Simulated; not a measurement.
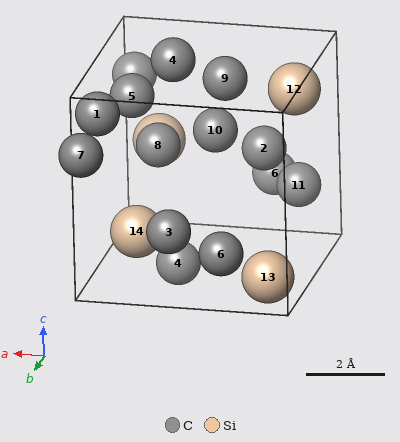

The input geometry (spheres-only view of the cell of the calculation, seen at an oblique angle; atoms are numbered from 1 in the order of the input). An atom can appear more than once, as a periodic image.

## Si₄C₁₁: single-point calculation

- system: Si₄C₁₁ (disordered cell, 15 atoms in the cell)
- method: DFT PBE, scalar-relativistic, plane waves, PAW, no spin polarisation

It belongs to a series of runs on one base structure; here: last frame at 2880 K on a finer mesh. Figures and captions count atoms from 1; the log counts them from 0 in places.

## The input
```yaml
crystal:
  lattice:
    - [5.568485, 0.167797, 0.071149]
    - [0.167797, 5.474915, -0.094329]
    - [0.071149, -0.094329, 5.583751]
  atoms:
    - { symbol: C, position: [0.9254175574, 0.8008939314, 0.8461621337] }
    - { symbol: C, position: [0.2600041196, 0.3594009628, 0.5503176642] }
    - { symbol: C, position: [0.565174397, 0.9513660231, 0.3520694269] }
    - { symbol: C, position: [0.6330782967, 0.5311016156, 0.0267378218] }
    - { symbol: C, position: [0.8322140198, 0.5268599716, 0.8333885965] }
    - { symbol: C, position: [0.3110183378, 0.9888744219, 0.2771315786] }
    - { symbol: C, position: [0.9537589397, 0.011009419, 0.7238783026] }
    - { symbol: C, position: [0.7339901696, 0.454161057, 0.568620481] }
    - { symbol: C, position: [0.4039345792, 0.4791793597, 0.9311079705] }
    - { symbol: C, position: [0.4677573968, 0.4350909641, 0.6536710329] }
    - { symbol: C, position: [0.1388123389, 0.2165615747, 0.322165803] }
    - { symbol: Si, position: [0.1237185444, 0.3095237326, 0.8321327489] }
    - { symbol: Si, position: [0.1474984926, 0.7825179035, 0.0926661081] }
    - { symbol: Si, position: [0.7814463896, 0.7013642823, 0.2376034884] }
    - { symbol: Si, position: [0.8130500647, 0.1332047159, 0.461115976] }
basis:
  ecutwfc: 420
kpoints:
  mp_grid: { grid: [4, 4, 4] }
hamiltonian:
  xc: pbe
scf:
  occupations: { method: fermi_dirac, width: 0.2482 }
output:
  forces: true
  stress: true
  eigenvalues: true
  populations: true
  write_density: true
  write_potential: true
  elf: true
  volumetric_format: npy
```

Run on 2 threads of Intel Xeon @ 2.50GHz (Skylake/Cascade Lake), 189 GiB of memory available, shared host.

Launched with:
```bash
dft run input.yaml --threads 2 --pin off --max-ram 5120MiB --backend cpu --events-out ev --progress --plain --runs-dir out
```

## The program's output
```
band count auto-derived: 48 (N_el = 60.0; filled up to band 30; 45 by the electrons, moments and atoms)
Engine: dft, x86_64-unknown-linux-gnu
Pseudopotentials: kind: paw
Pseudopotential: C, paw, valence charge 4, recommended cutoff 420 eV (normal), C.paw
Pseudopotential: Si, paw, valence charge 4, recommended cutoff 420 eV (normal), Si.paw
Functional definition: PBE
  parameter kappa = 0.804
  parameter beta = 0.06672455060314922
  exchange = pbe_x(kappa = kappa, mu = beta*pi^2/3)
  correlation = pbe_c(beta = beta)
Crystal: 15 atoms, lattice volume = 169.995 Å³
Basis set: ecut = 420 eV, 3319 PW (Γ), exchange–correlation on 80×80×80 points (8 copies of the dense FFT grid, shifted against one another)
Bands: 48, of which v1, the nominal top of the filled ones, is band 30 counted from 1 (29 counted from 0)
Symmetry: 1 space group operations
Space group: P1 (ITA 1), of the structure as read, at distance tolerance 5.5e-5 Å
k-points: 36 of 64 (time reversal used)
Non-local potential: C, projectors of the file, l = 0: 2, l = 1: 2, l = 2: 1
Non-local potential: Si, projectors of the file, l = 0: 2, l = 1: 2, l = 2: 2
PAW form: soft (Blöchl's): semilocal exchange-correlation on the pseudo side does not see the compensation charge
PAW one-centre angular grid: C, 110 points (default); XC on 64 Gauss nodes
PAW one-centre angular grid: Si, 110 points (default); XC on 64 Gauss nodes
Initial density: superposition of atomic densities (neutral atoms: chi_scale 0, normalization atom), corrected by the library's trained network
Initial wavefunctions: pseudopotential atomic-orbital guess
Functional: x = pbe(κ = 0.804, μ = 0.2195149727645171), c = pbe(β = 0.06672455060314922)
SCF iter   1: F=—  HF=-5289.656523 eV  |F-HF|=—  |Δ(HF+E_count)|=         —  Δρ=9.42e-3  dr2=1.76e-1  ethr=1.77e-3  ⟨swp⟩=7.1  Hψ=8480  notcnv=0
preconditioner: auto → LDOS  [metal: Δε(μ)=0.092 eV  Ē_g=12.042 eV  σ=0.248 eV  W_gap=0.09  n_scr=30 (ndim 8)  ℏωp=22.1 eV  f_vac=0.033  D(μ)=2.18/eV (n_scr^D=6)  β→1.0]
SCF iter   2: F=—  HF=-5289.646484 eV  |F-HF|=—  |Δ(HF+E_count)|=   1.00e-2  Δρ=5.04e-3  dr2=7.23e-2  ethr=2.93e-4  ⟨swp⟩=2.1  Hψ=2948  notcnv=0
SCF iter   3: F=—  HF=-5289.628349 eV  |F-HF|=—  |Δ(HF+E_count)|=   1.81e-2  Δρ=9.50e-4  dr2=2.34e-3  ethr=1.20e-4  ⟨swp⟩=2.0  Hψ=2481  notcnv=0
SCF iter   4: F=—  HF=-5289.628013 eV  |F-HF|=—  |Δ(HF+E_count)|=   3.36e-4  Δρ=2.33e-4  dr2=1.25e-4  ethr=3.90e-6  ⟨swp⟩=2.0  Hψ=2702  notcnv=0
SCF iter   5: F=—  HF=-5289.628008 eV  |F-HF|=—  |Δ(HF+E_count)|=   4.66e-6  Δρ=5.65e-5  dr2=5.48e-6  ethr=2.08e-7  ⟨swp⟩=2.3  Hψ=2725  notcnv=0
SCF iter   6: F=—  HF=-5289.628006 eV  |F-HF|=—  |Δ(HF+E_count)|=   1.97e-6  Δρ=1.76e-5  dr2=5.55e-7  ethr=9.14e-9  ⟨swp⟩=2.0  Hψ=2721  notcnv=0
SCF iter   7: F=-5289.628007 eV  HF=-5289.628007 eV  |F-HF|=1.38e-8  |Δ(HF+E_count)|=   3.75e-7  Δρ=5.03e-6  dr2=4.51e-8  ethr=1.67e-10  ⟨swp⟩=13.1  Hψ=12966  notcnv=0
SCF 1 converged in 7 iterations: F = -5289.628007 eV  dr2 = 4.51e-8
  greatest PAW one-centre occupation: 0.674 electrons in one spin orbital (limit 2), on the C atom at site 6 (counted from 0), in its partial waves of l = 0
```

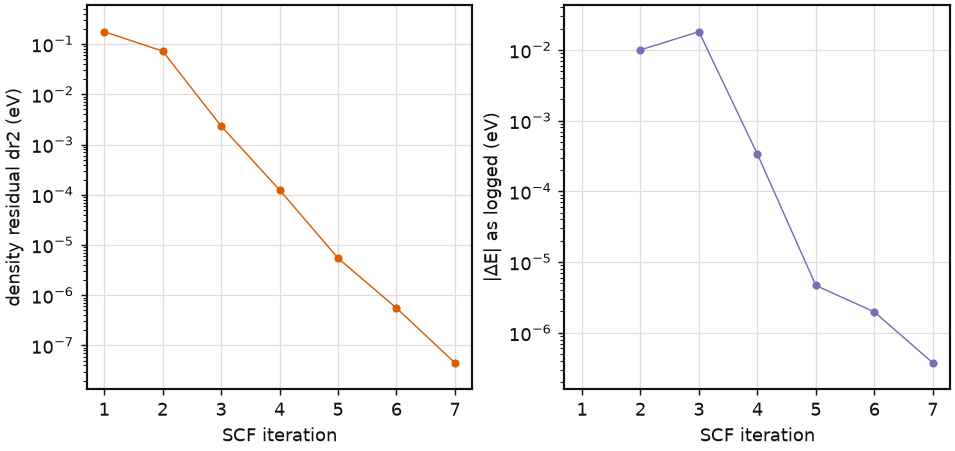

Convergence of the self-consistent field: density residual dr2 and size of the energy change against the SCF iteration. The residual falls at every step.

```
SCF converged after 7 iterations
Free energy (F): -5289.628007 eV
Harris-Foulkes:  -5289.628007 eV  (|F-HF|=1.38e-8)
Internal energy: -5289.140804 eV  (E = F + TS)
E sigma→0 (E₀):  -5289.384405 eV
Entropy (-TS):   -0.487203 eV (-32.480 meV/atom)
Fermi energy:    6.929076 eV
--- Per-component energies (eV) ---
  E_band       = -21.956216
  E_kinetic    = 1136.633476
  E_local      = -1775.317923  (includes V_loc(G=0)·N_el)
  E_nonlocal   = 398.126322
  E_hartree    = 566.329659
  E_xc         = -744.804781
  E_vxc        = -835.842884  (∫ρ·V_xc dr)
  E_paw        = -3138.720738  (= ΣΔE_a)
  E_vpaw       = -78.214366  (= ΣTr[D̂ρ^β])
  E_aug_tail   = 0.000100  (compensation charges beyond the density's cutoff)
  E_ewald      = -1731.386921
  E_smearing   = -0.487203  (= −TS)
  E_closure    = 0.000000  (closes the sum)
  Σ components = -5289.628007   (vs F -5289.628007, Δ=0.00e0)
--- Forces (eV/Å), atoms counted from 1 ---
  atom   1  C      1.65245258     0.18831558    -0.29550568
  atom   2  C     -1.12699052    -0.74777409    -3.13763896
  atom   3  C     -1.42146437     0.92409198    -1.49223437
  atom   4  C     -1.30241369    -1.86030117    -2.75983310
  atom   5  C     -0.14781081     1.61378674    -2.55764503
  atom   6  C      2.13047682     2.34910066     0.58451249
  atom   7  C     -0.33244393    -1.58718724     1.84961308
  atom   8  C     -2.67531978     1.25546052     2.27962566
  atom   9  C      2.32851132     1.54108124    -0.74455044
  atom  10  C      0.23788040     0.33767859    -1.07015359
  atom  11  C      3.18079208    -1.75872924     1.81164364
  atom  12  Si    -1.96281939    -0.85780515     1.58810703
  atom  13  Si     1.00690938    -2.01717805    -0.31485908
  atom  14  Si    -1.60611147    -1.02762976     5.12042695
  atom  15  Si     0.03846678     1.64700987    -0.86150101
  max |Σ_I F_I| component: 1.15e-4 eV/Å
--- Stress (GPa, compression-positive) ---
      -13.784597      -1.905446      -1.871417
       -1.905446      -0.752678       1.319135
       -1.871418       1.319136       1.062436
  P = ⅓ Tr σ = -4.4916 GPa (-44.916 kbar)
--- Band table (eV; the first three rows and the last of 36) ---
  k-point 0: bands = ["-10.8274", "-8.6730", "-8.3334", "-7.3223", "-6.3541", "-5.4963", "-4.9690", "-4.1651", "-3.3328", "-2.9250", "-1.7888", "-1.3365", "-0.3200", "0.3050", "0.3568", "0.8794", "1.4394", "1.7847", "2.2137", "2.3341", "2.7985", "3.0554", "3.5946", "4.0118", "4.1292", "4.6730", "5.2113", "5.2985", "5.8038", "6.2244", "7.5678", "8.9578", "9.2138", "9.3129", "9.9451", "10.4900", "11.0334", "11.2847", "11.5788", "11.9636", "12.3082", "12.8108", "12.9679", "13.3375", "13.6054", "13.9999", "14.8516", "15.0556"]
  k-point 1: bands = ["-10.7539", "-8.8462", "-8.2661", "-7.3581", "-6.3042", "-5.6303", "-4.9844", "-4.0233", "-3.3865", "-2.7370", "-2.2011", "-1.2017", "-0.2841", "0.2547", "0.7215", "1.1117", "1.4058", "2.0024", "2.0976", "2.3976", "2.7283", "3.1206", "3.5012", "3.8850", "4.2458", "4.4162", "4.9777", "5.5526", "5.6754", "6.4116", "7.4698", "8.8025", "9.0373", "9.0879", "9.6726", "10.3170", "10.9462", "11.1473", "11.7753", "12.2009", "12.3438", "12.8485", "13.2163", "13.3798", "13.6016", "14.3071", "14.8191", "14.9956"]
  k-point 2: bands = ["-10.6688", "-9.0193", "-8.2215", "-7.3147", "-6.4019", "-5.6704", "-4.9996", "-3.9010", "-3.2173", "-2.8973", "-2.3393", "-1.3452", "-0.0916", "0.6223", "0.7315", "1.3675", "1.5810", "1.7661", "2.2219", "2.3730", "2.6614", "3.0009", "3.5090", "3.9048", "4.0349", "4.4408", "4.8600", "5.6244", "5.7345", "6.3271", "7.5237", "8.5061", "8.8914", "9.0919", "9.4864", "9.9711", "10.9493", "11.1775", "11.7132", "12.0366", "12.6836", "12.9702", "13.2151", "13.6322", "13.8582", "14.5401", "14.5979", "15.0342"]
  k-point 35: bands = ["-10.2674", "-9.2142", "-8.1705", "-7.7748", "-6.9254", "-5.9781", "-5.5440", "-3.0790", "-2.4188", "-1.6950", "-1.1658", "-0.9257", "-0.5872", "-0.4044", "0.2370", "0.6147", "1.0890", "1.4871", "2.1963", "2.5525", "2.8911", "3.3224", "3.5945", "3.9970", "4.2076", "4.6544", "4.7743", "5.4023", "5.6398", "6.2537", "7.4330", "7.9175", "8.2348", "9.0391", "9.8152", "10.2656", "10.9383", "11.4698", "11.7541", "12.0259", "12.4425", "12.8678", "13.3352", "13.8041", "14.1220", "14.6208", "14.7536", "15.0037"]
--- Löwdin populations: 15 sites ---
  site symbol       q [e]
     0      C      4.2111
     1      C      4.2936
     2      C      4.5404
     3      C      4.2339
     4      C      4.1650
     5      C      4.2010
     6      C      4.4333
     7      C      4.4020
     8      C      4.2953
     9      C      3.9237
    10      C      4.3099
    11     Si      2.9980
    12     Si      3.1442
    13     Si      3.2327
    14     Si      2.9867
  spilling = 0.010489 (of n_electrons = 60.000000)
```

## File populations.tsv
```
# site	symbol	l	j	q
# orbitals = lowdin
# n_electrons = 60.000000
# spilling = 0.010489
0	C	0_2S	-	1.049192
0	C	1_2P	-	3.161889
1	C	0_2S	-	1.054218
1	C	1_2P	-	3.239364
2	C	0_2S	-	1.110114
2	C	1_2P	-	3.430241
3	C	0_2S	-	1.046713
3	C	1_2P	-	3.187174
4	C	0_2S	-	1.065357
4	C	1_2P	-	3.099641
5	C	0_2S	-	1.053277
5	C	1_2P	-	3.147714
6	C	0_2S	-	1.133816
6	C	1_2P	-	3.299513
7	C	0_2S	-	1.161459
7	C	1_2P	-	3.240505
8	C	0_2S	-	1.098314
8	C	1_2P	-	3.196964
9	C	0_2S	-	1.007799
9	C	1_2P	-	2.915930
10	C	0_2S	-	1.221341
10	C	1_2P	-	3.088562
11	Si	0_3S	-	1.011741
11	Si	1_3P	-	1.986227
12	Si	0_3S	-	1.045589
12	Si	1_3P	-	2.098619
13	Si	0_3S	-	1.015670
13	Si	1_3P	-	2.217073
14	Si	0_3S	-	0.926352
14	Si	1_3P	-	2.060304
```

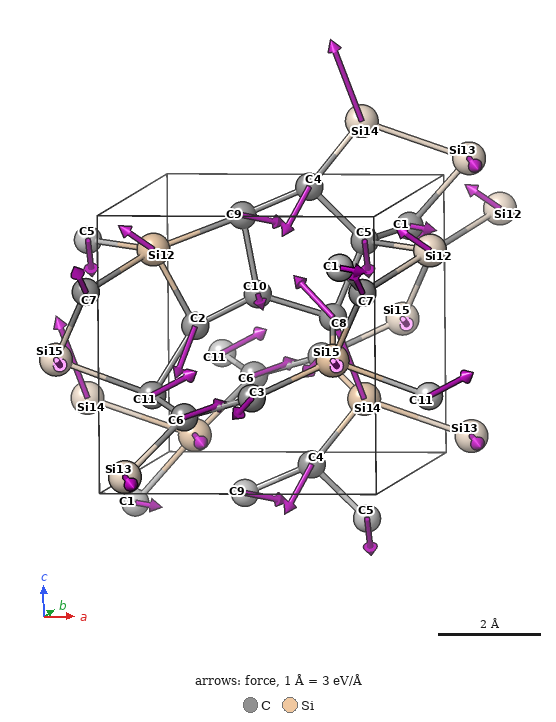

Forces on the atoms as pink arrows (ball-and-stick view of the cell of the calculation, seen slightly off an axis; neighbours outside the cell are drawn fainter; atoms are numbered from 1 in the order of the input). The largest act on Si14 (5.46 eV/Å); C11 (4.06 eV/Å); C8 (3.73 eV/Å); C4 (3.57 eV/Å), among others. The geometry is not a stationary point of this energy.

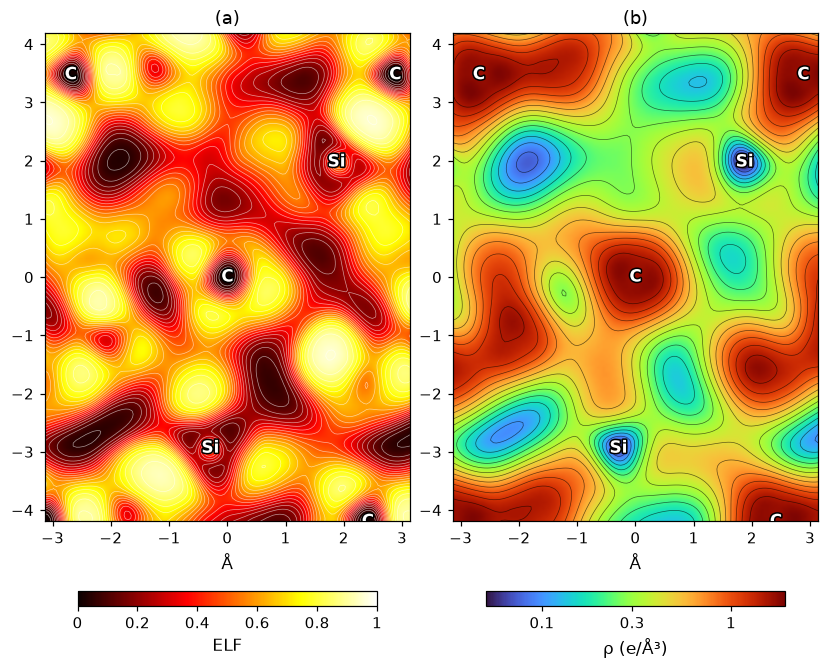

(a) electron localisation function; (b) valence electron density on the (011̄) plane of the calculation cell. The section cuts through C and Si sites. Away from the nuclei the density in this plane falls to 0.07 e/Å³ at its lowest. The fields are those of the smooth PAW valence density.

## Summary

- outcome: converged
- electrons treated: 60
- free energy: −5289.6280 eV
- Fermi energy: 6.929 eV
- gap on the k-point mesh: none (metallic)
- pressure: −4.49 GPa
- largest force (length of the vector): 5.464 eV/Å
- wall time: 42 s (CPU time 69 s)
- peak memory: 0.54 GiB
